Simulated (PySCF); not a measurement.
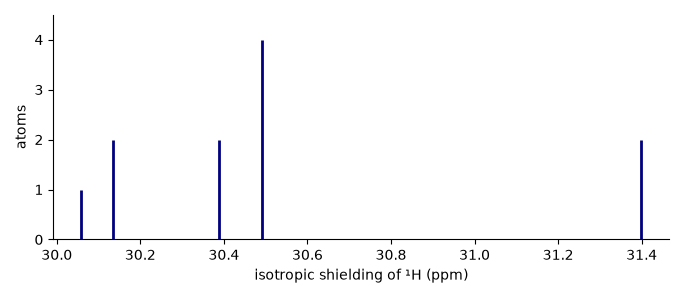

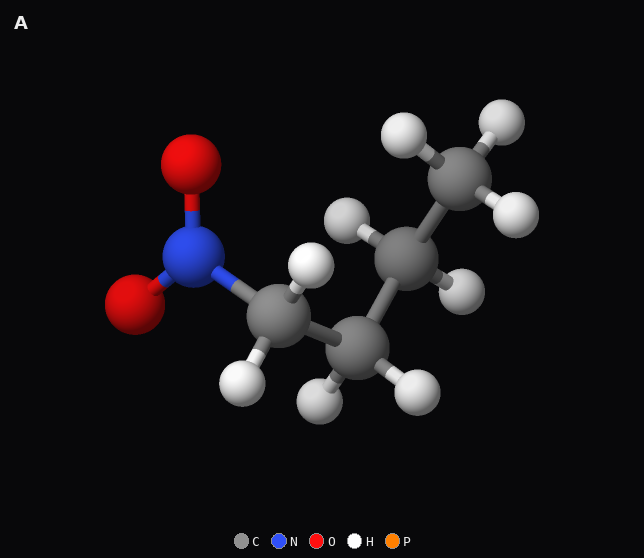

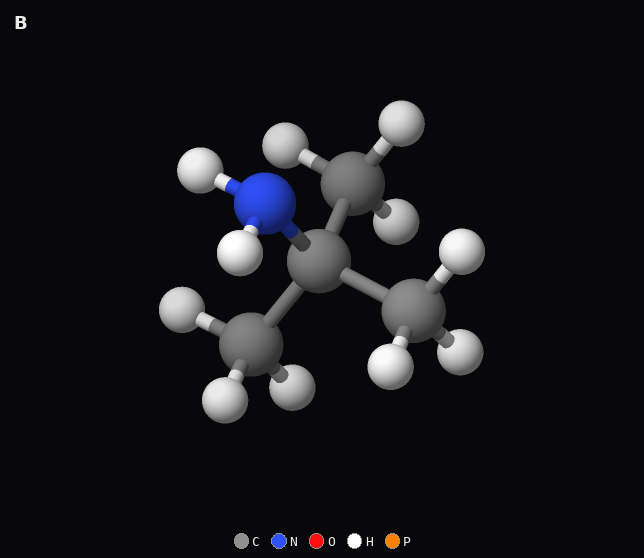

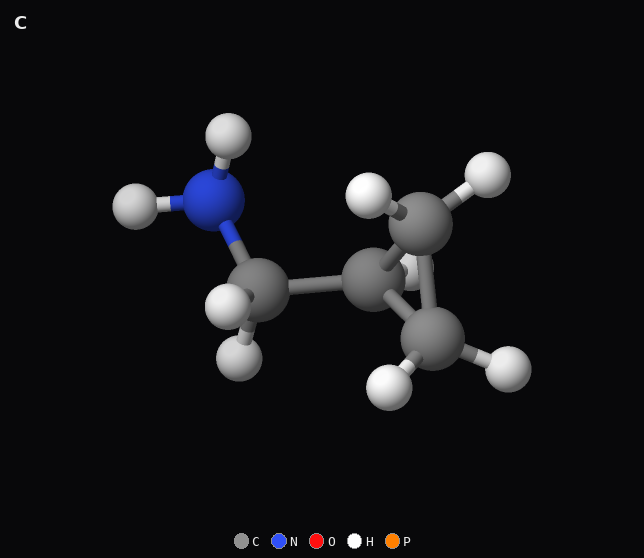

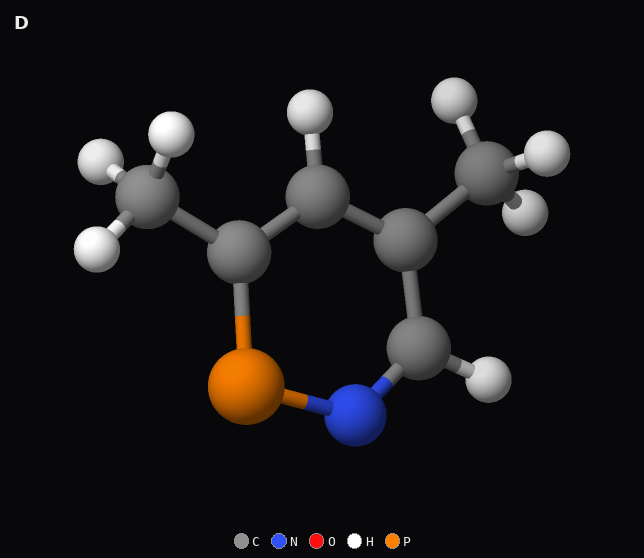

The sticks are computed shieldings of one of the molecules, for one fixed geometry (PBE0-D3(BJ)/def2-SVP) without averaging over rotations. Low shielding means a high chemical shift. Method: GIAO PBE0/def2-SVP NMR shielding, non-relativistic, gas phase (PySCF 2.14.0).

> Which molecule gives this pattern?

B, `CC(C)(C)N`. Its 11 H atoms give lines at 30.06, 30.14 (2 atoms), 30.39 (2 atoms), 30.49 (4 atoms), 31.40 (2 atoms) ppm.

Cost: 4 timed runs behind this (PBE0/def2-SVP NMR shielding; inputs of 14 to 16 atoms) took 8.7 to 22 s of wall time each, on one thread of Arm Neoverse N1 or Arm Neoverse V1. The hosts were shared, so the times are rough.
